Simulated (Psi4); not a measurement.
# Excited-state calculation, with input and output: HCl

- system: HCl, SMILES Cl
- method: TDA (wB97X)/aug-cc-pVQZ, RKS (Psi4 1.11)

The geometry comes from this level: PBE0-D4/def2-TZVP.

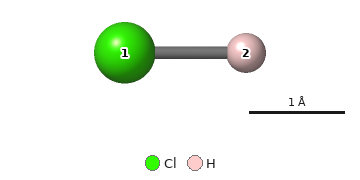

*The structure as given in the input (ball-and-stick view, seen on its broad side; atoms are numbered from 1 in the order of the input).*

Bond lengths as drawn: Cl–H 1.28 Å.

Summary

- outcome: converged
- total energy: −460.827823 hartree
- basis functions: 130
- HOMO: −12.04 eV
- LUMO: 0.84 eV
- dipole moment: 1.15 D
- lowest excitation: 7.87 eV
- hardware: 1 thread of Intel Xeon (Granite Rapids), 16 GiB of memory available, shared host
- wall time: 41 s
- peak memory: 1.3 GiB

The input (run.py)
```python
import psi4

psi4.set_memory(1600000000)
psi4.set_num_threads(1)
psi4.core.set_output_file('psi4.out', False)

molecule = psi4.geometry("""
0 1
Cl     1.03179046    -0.33731611     0.53063510
H     -1.03179046     0.33731611    -0.53063510
units au
symmetry c1
""")

psi4.set_options({
    'basis': 'aug-cc-pVQZ',
    'puream': True,
    'scf_type': 'pk',
    'dft_radial_points': 99,
    'dft_spherical_points': 590,
    'save_jk': True,
})

from psi4.driver.procrouting.response.scf_response import tdscf_excitations
energy_value, wavefunction = psi4.energy("WB97X", molecule=molecule, return_wfn=True)
states = tdscf_excitations(wavefunction, states=4, tda=True)
for k, s in enumerate(states, 1):
    print(f"root {k}: {s['EXCITATION ENERGY'] * 27.211386:.4f} eV  f = {s['OSCILLATOR STRENGTH (LEN)']:.4f}  {s['SYMMETRY']}")
print(f'WB97X energy: {energy_value:.10f} Eh')
for k, v in sorted(psi4.core.scalar_variables().items()):
    print(f'{k:45s} {v:18.10f}')
```

Run as:
```bash
python run.py
```

Output
```
=> Loading Basis Set <=

    Name: AUG-CC-PVQZ
    Role: ORBITAL
    Keyword: BASIS

         ---------------------------------------------------------
                                   SCF
                              RKS Reference
                        1 Threads,   1525 MiB Core
         ---------------------------------------------------------

  ==> Geometry <==

    Molecular point group: c1
    Full point group: C_inf_v

    Geometry (in Bohr), charge = 0, multiplicity = 1:

       Center              X                  Y                   Z               Mass
    ------------   -----------------  -----------------  -----------------  -----------------
         CL           0.000000000000    -0.000000000000     0.067695947906    34.968852682000
         H           -0.000000000000     0.000000000000    -2.348869648775     1.007825032230

  Running in c1 symmetry.

  Rotational constants: A = ************  B =     10.52329  C =     10.52329 [cm^-1]
  Rotational constants: A = ************  B = 315480.33126  C = 315480.33126 [MHz]
  Nuclear repulsion =    7.034776967508858

  Charge       = 0
  Multiplicity = 1
  Electrons    = 18
  Nalpha       = 9
  Nbeta        = 9

  ==> Algorithm <==

  SCF Algorithm Type is PK.
  DIIS enabled.
  MOM disabled.
  Fractional occupation disabled.
  Guess Type is SAD.
  Energy threshold   = 1.00e-06
  Density threshold  = 1.00e-06
  Integral threshold = 1.00e-12

  ==> Primary Basis <==

  Basis Set: AUG-CC-PVQZ
    Blend: AUG-CC-PVQZ
    Number of shells: 36
    Number of basis functions: 130
    Number of Cartesian functions: 164
    Spherical Harmonics?: true
    Max angular momentum: 4

  ==> DFT Potential <==

   => LibXC <=

    Version 7.1.2

   => Composite Functional: WB97X <=

    wB97X Hyb-GGA Exchange-Correlation Functional

    Deriv               =              1
    GGA                 =           TRUE
    Meta                =          FALSE

    Exchange Hybrid     =           TRUE
    MP2 Hybrid          =          FALSE

   => Exchange-Correlation Functionals <=

    1.0000   wB97X range-separated functional

   => Exact (HF) Exchange <=

    0.8423            HF,LR [omega = 0.3000]
    0.1577               HF

   => LibXC Density Thresholds  <==

    XC_HYB_GGA_XC_WB97X:  1.00E-14

   => Molecular Quadrature <=

    Radial Scheme          =       TREUTLER
    Pruning Scheme         =           NONE
    Nuclear Scheme         =       TREUTLER

    Blocking Scheme        =         OCTREE
    BS radius alpha        =              1
    Pruning alpha          =              1
    Radial Points          =             99
    Spherical Points       =            590
    Total Points           =         114153
    Total Blocks           =            931
    Max Points             =            256
    Max Functions          =            130
    Weights Tolerance      =       1.00E-15

  ==> Integral Setup <==

  Using in-core PK algorithm.
   Calculation information:
      Number of atoms:                   2
      Number of AO shells:              36
      Number of primitives:             88
      Number of atomic orbitals:       164
      Number of basis functions:       130

      Integral cutoff                 1.00e-12
      Number of threads:                 1

  Performing in-core PK
  Using 108770610 doubles for integral storage.
  We computed 222111 shell quartets total.
  Whereas there are 222111 unique shell quartets.

  Computing range-separated integrals for PK
  We computed 222111 wK shell quartets total.
  Whereas there are 222111 wK unique shell quartets.

  ==> DiskJK: Disk-Based J/K Matrices <==

    J tasked:                  Yes
    K tasked:                  Yes
    wK tasked:                 Yes
    Omega:               3.000E-01
    Memory [MiB]:             1029
    Schwarz Cutoff:          1E-12

  Cached 25.0% of DFT collocation blocks in 0.105 [GiB].

  Minimum eigenvalue in the overlap matrix is 9.5222202543E-05.
  Reciprocal condition number of the overlap matrix is 1.6469860374E-05.
    Using symmetric orthogonalization.

  ==> Pre-Iterations <==

  SCF Guess: Superposition of Atomic Densities via on-the-fly atomic UHF (no occupation information).

   -------------------------
    Irrep   Nso     Nmo
   -------------------------
     A        130     130
   -------------------------
    Total     130     130
   -------------------------

  ==> Iterations <==

                        Total Energy        Delta E     RMS |[F,P]|

   @RKS iter SAD:  -460.65823528683001   -4.60658e+02   0.00000e+00
   @RKS iter   1:  -460.80450364515332   -1.46268e-01   1.79774e-03 DIIS/ADIIS
   @RKS iter   2:  -460.82085674670134   -1.63531e-02   1.10079e-03 DIIS/ADIIS
   @RKS iter   3:  -460.82774308747133   -6.88634e-03   6.12032e-05 DIIS
   @RKS iter   4:  -460.82781571323898   -7.26258e-05   1.96031e-05 DIIS
   @RKS iter   5:  -460.82782249391710   -6.78068e-06   5.54839e-06 DIIS
   @RKS iter   6:  -460.82782285901504   -3.65098e-07   8.45613e-07 DIIS
  Energy and wave function converged.

  ==> Post-Iterations <==

   Electrons on quadrature grid:
      Ntotal   =   18.0000000028 ; deviation = 2.814e-09

    Orbital Energies [Eh]
    ---------------------

    Doubly Occupied:

       1A   -101.539807     2A     -9.564701     3A     -7.327060
       4A     -7.317978     5A     -7.317978     6A     -0.975217
       7A     -0.581393     8A     -0.442290     9A     -0.442290

    Virtual:

      10A      0.030857    11A      0.100817    12A      0.101789
      13A      0.108271    14A      0.108271    15A      0.155485
      16A      0.199574    17A      0.199574    18A      0.254559
      19A      0.254559    20A      0.265585    21A      0.324430
      22A      0.324430    23A      0.333082    24A      0.424693
      25A      0.443258    26A      0.443258    27A      0.461138
      28A      0.553381    29A      0.553381    30A      0.588377
      31A      0.588377    32A      0.655533    33A      0.655533
      34A      0.662981    35A      0.698047    36A      0.698047
      37A      0.773462    38A      0.773462    39A      0.776675
      40A      0.888180    41A      0.894892    42A      0.894892
      43A      0.926781    44A      0.926781    45A      1.053877
      46A      1.228916    47A      1.228916    48A      1.307536
      49A      1.445054    50A      1.531302    51A      1.531302
      52A      1.536652    53A      1.536652    54A      1.583505
      55A      1.583506    56A      1.669882    57A      1.676631
      58A      1.676631    59A      1.763400    60A      1.763400
      61A      1.783284    62A      1.783284    63A      1.826619
      64A      1.836241    65A      1.836241    66A      1.907063
      67A      1.907063    68A      1.913950    69A      1.913950
      70A      1.982383    71A      1.982383    72A      2.007113
      73A      2.007113    74A      2.029491    75A      2.029491
      76A      2.041832    77A      2.401870    78A      2.401870
      79A      2.412128    80A      2.646582    81A      2.916107
      82A      3.014597    83A      3.014597    84A      3.031624
      85A      3.031624    86A      3.396271    87A      3.540968
      88A      3.540968    89A      3.779580    90A      4.032980
      91A      4.032981    92A      4.206081    93A      4.206081
      94A      4.226501    95A      4.370259    96A      4.370259
      97A      4.413876    98A      4.413876    99A      4.456598
     100A      4.456598   101A      4.465824   102A      4.465824
     103A      4.470698   104A      4.470698   105A      4.579418
     106A      4.579418   107A      4.765701   108A      5.111784
     109A      5.111784   110A      5.117059   111A      5.882894
     112A      5.882894   113A      6.397288   114A      6.397288
     115A      6.853290   116A      6.853294   117A      6.952890
     118A      7.433342   119A      7.433342   120A      7.651225
     121A      8.008697   122A      8.435057   123A      8.435064
     124A      8.549093   125A      8.549093   126A      9.131291
     127A      9.131291   128A      9.461568   129A     11.058278
     130A     24.959261

    Final Occupation by Irrep:
              A
    DOCC [     9 ]
    NA   [     9 ]
    NB   [     9 ]

  @RKS Final Energy:  -460.82782285901504

   => Energetics <=

    Nuclear Repulsion Energy =              7.0347769675088578
    One-Electron Energy =                -649.8977542585339506
    Two-Electron Energy =                 203.7953166342830968
    DFT Exchange-Correlation Energy =     -21.7601622022730048
    Empirical Dispersion Energy =           0.0000000000000000
    VV10 Nonlocal Energy =                  0.0000000000000000
    Total Energy =                       -460.8278228590150434

Computation Completed

Properties will be evaluated at   0.000000,   0.000000,   0.000000 [a0]

Properties computed using the SCF density matrix

 Multipole Moments:

 ------------------------------------------------------------------------------------
     Multipole            Electronic (a.u.)      Nuclear  (a.u.)        Total (a.u.)
 ------------------------------------------------------------------------------------

 L = 1.  Multiply by 2.5417464519 to convert [e a0] to [Debye]
 Dipole X            :         -0.0000000           -0.0000000           -0.0000000
 Dipole Y            :          0.0000000            0.0000000            0.0000000
 Dipole Z            :          0.7452059           -1.1980385           -0.4528326
 Magnitude           :                                                    0.4528326

 ------------------------------------------------------------------------------------

	total time  =         11 seconds =       0.18 minutes

******************************************************************************************
**********                               WARNING                                **********
**********       The names of excited state variables changed between 1.5       **********
**********     and 1.6. For a quick solution, remove the symmetry specifier     **********
**********   from the variable name. For full details, see 'Notes on Psivars'   **********
**********                        in the documentation.                         **********
******************************************************************************************

         ---------------------------------------------------------
                         TDSCF excitation energies
         ---------------------------------------------------------

  ==> Options <==

     Residual threshold  : 1.0000e-04
     Initial guess       : denominators
     Reference           : RHF
     Solver type         : TDA (Davidson)

  ==> Requested Excitations <==

      4 singlet states with A symmetry

  ==> Seeking the lowest 4 singlet states with A symmetry

                         Generalized Davidson Solver

  ==> Options <==

    Max number of iterations        = 60
    Eigenvector tolerance           = 1.0000e-04
    Max number of expansion vectors = 800

  => Iterations <=
                           Max[D[value]]     Max[|R|]   # vectors
  DavidsonSolver iter   1:   3.59730e-01  7.03296e-02     16
  DavidsonSolver iter   2:   7.12845e-03  2.99720e-02     20
  DavidsonSolver iter   3:   1.02456e-03  5.87331e-03     24
  DavidsonSolver iter   4:   3.80640e-05  2.47823e-03     28
  DavidsonSolver iter   5:   3.41325e-06  5.25490e-04     32
  DavidsonSolver iter   6:   1.34903e-07  8.55913e-05     36      Converged

******************************************************************************************
**********                               WARNING                                **********
**********  Length-gauge rotatory strengths are **NOT** gauge-origin invariant  **********
******************************************************************************************

                                    Excitation Energy         Total Energy        Oscillator Strength             Rotatory Strength
     #   Sym: GS->ES (Trans)        au              eV              au          au (length)    au (velocity)    au (length)    au (velocity)
    ---- -------------------- --------------- --------------- --------------- --------------- --------------- --------------- ---------------
     1        A->A (1 A)       0.28932         7.87280        -460.53850       0.0262          0.0653          0.0000          0.0000
     2        A->A (1 A)       0.28932         7.87280        -460.53850       0.0262          0.0653         -0.0000         -0.0000
     3        A->A (1 A)       0.35153         9.56575        -460.47629       0.0909          0.0518         -0.0000         -0.0000
     4        A->A (1 A)       0.35153         9.56575        -460.47629       0.0909          0.0518          0.0000          0.0000

Contributing excitations
Only contributions with abs(coeff) > 1.00e-01 will be printed:

Excited State    1 (1 A):   0.28932 au   157.48 nm f = 0.0262
  Sums of squares: Xssq =  1.000000e+00
      9a  ->  10a    -0.729104 (53.159%)
      9a  ->  11a     0.144638 ( 2.092%)
      9a  ->  12a    -0.647659 (41.946%)
      9a  ->  20a     0.113695 ( 1.293%)

Excited State    2 (1 A):   0.28932 au   157.48 nm f = 0.0262
  Sums of squares: Xssq =  1.000000e+00
      8a  ->  10a    -0.729104 (53.159%)
      8a  ->  11a     0.144638 ( 2.092%)
      8a  ->  12a    -0.647659 (41.946%)
      8a  ->  20a     0.113695 ( 1.293%)

Excited State    3 (1 A):   0.35153 au   129.61 nm f = 0.0909
  Sums of squares: Xssq =  1.000000e+00
      9a  ->  10a     0.555702 (30.880%)
      9a  ->  11a     0.201313 ( 4.053%)
      9a  ->  12a    -0.492806 (24.286%)
      9a  ->  15a     0.615304 (37.860%)
      9a  ->  20a     0.118435 ( 1.403%)

Excited State    4 (1 A):   0.35153 au   129.61 nm f = 0.0909
  Sums of squares: Xssq =  1.000000e+00
      8a  ->  10a     0.555702 (30.880%)
      8a  ->  11a     0.201313 ( 4.053%)
      8a  ->  12a    -0.492806 (24.286%)
      8a  ->  15a     0.615304 (37.860%)
      8a  ->  20a     0.118435 ( 1.403%)

******************************************************************************************
**********                               WARNING                                **********
**********       The names of excited state variables changed between 1.5       **********
**********     and 1.6. For a quick solution, remove the symmetry specifier     **********
**********   from the variable name. For full details, see 'Notes on Psivars'   **********
**********                        in the documentation.                         **********
******************************************************************************************
```

Standard output
```
root 1: 7.8728 eV  f = 0.0262  A
root 2: 7.8728 eV  f = 0.0262  A
root 3: 9.5658 eV  f = 0.0909  A
root 4: 9.5658 eV  f = 0.0909  A
WB97X energy: -460.8278228590 Eh
CURRENT ENERGY                                   -460.8278228590
CURRENT REFERENCE ENERGY                         -460.8278228590
DD SOLVATION ENERGY                                 0.0000000000
DFT FUNCTIONAL TOTAL ENERGY                      -460.8278228590
DFT TOTAL ENERGY                                 -460.8278228590
DFT VV10 ENERGY                                     0.0000000000
DFT XC ENERGY                                     -21.7601622023
GRID ELECTRONS ALPHA                                9.0000000014
GRID ELECTRONS BETA                                 9.0000000014
GRID ELECTRONS TOTAL                               18.0000000028
NUCLEAR REPULSION ENERGY                            7.0347769675
ONE-ELECTRON ENERGY                              -649.8977542585
PCM POLARIZATION ENERGY                             0.0000000000
PE ENERGY                                           0.0000000000
SCF ITERATION ENERGY                             -460.8278228590
SCF ITERATIONS                                      6.0000000000
SCF TOTAL ENERGY                                 -460.8278228590
TWO-ELECTRON ENERGY                               203.7953166343
XC GRID RADIAL POINTS                              99.0000000000
XC GRID SPHERICAL POINTS                          590.0000000000
XC GRID TOTAL POINTS                           114153.0000000000
```

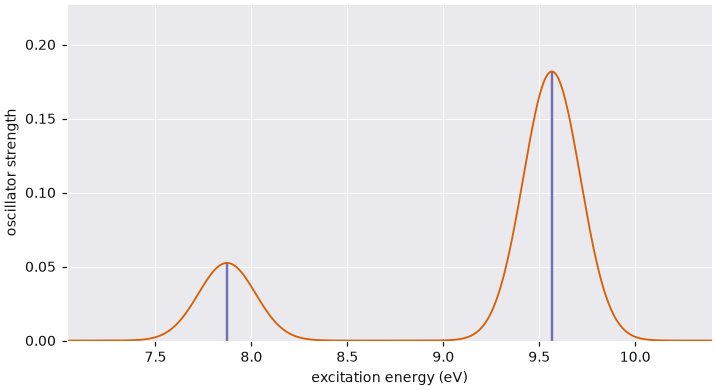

*Computed excitations as sticks (degenerate states added up, dark ones marked on the axis), with a Gaussian envelope of 0.35 eV full width at half maximum, scaled to the tallest.*

Of the 4 states the lowest lies at 7.87 eV (f = 0.026); the strongest line is at 9.57 eV, or 130 nm (f = 0.182, summed over 2 states that lie within 0.004 eV).

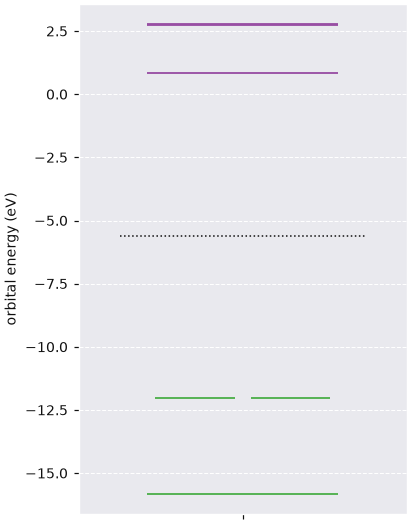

*Orbital energies near the frontier; the dotted line parts filled from empty levels, and levels within 0.02 eV of each other stand side by side.*

Highest filled −12.04 eV, lowest empty 0.84 eV, 12.88 eV apart.
